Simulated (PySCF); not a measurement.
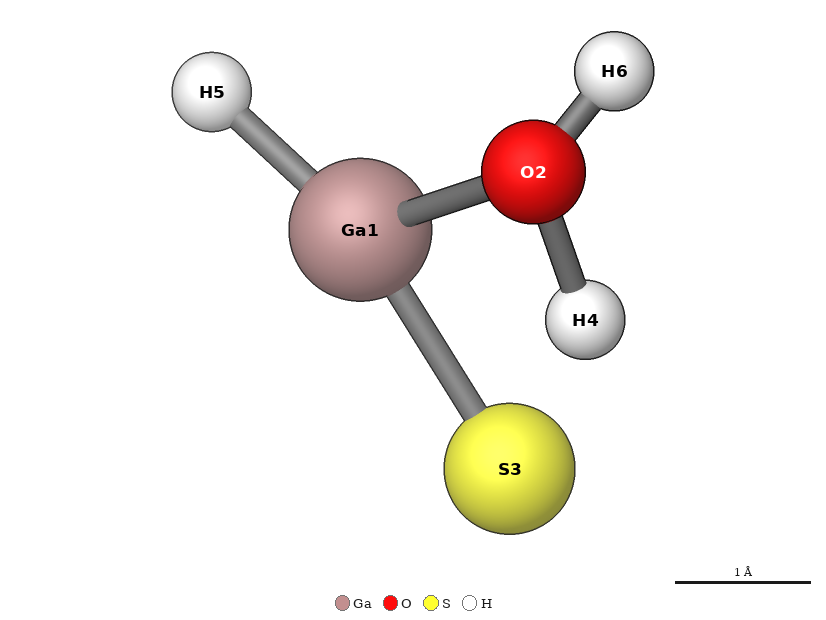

Orthographic view with a scale bar. The computed structure is the end point of a PBE0-D4/def2-TZVP saddle-point search.

Write Cartesian coordinates in Å in the frame of the picture: x to the right, y up, z towards the viewer, origin at the mean of the atomic positions.

```xyz
6
GaH3OS
Ga  -0.81  -0.03  -0.53
O    0.48   0.40   0.87
S    0.30  -1.81  -0.73
H    0.87  -0.70   0.38
H   -1.92   1.00  -0.83
H    1.08   1.15   0.83
```

Cost: a run of the calculation behind this (6 atoms in its input) took 78 s (wall time) on 4 threads of Arm Neoverse V1. The host was shared, so the time is rough.
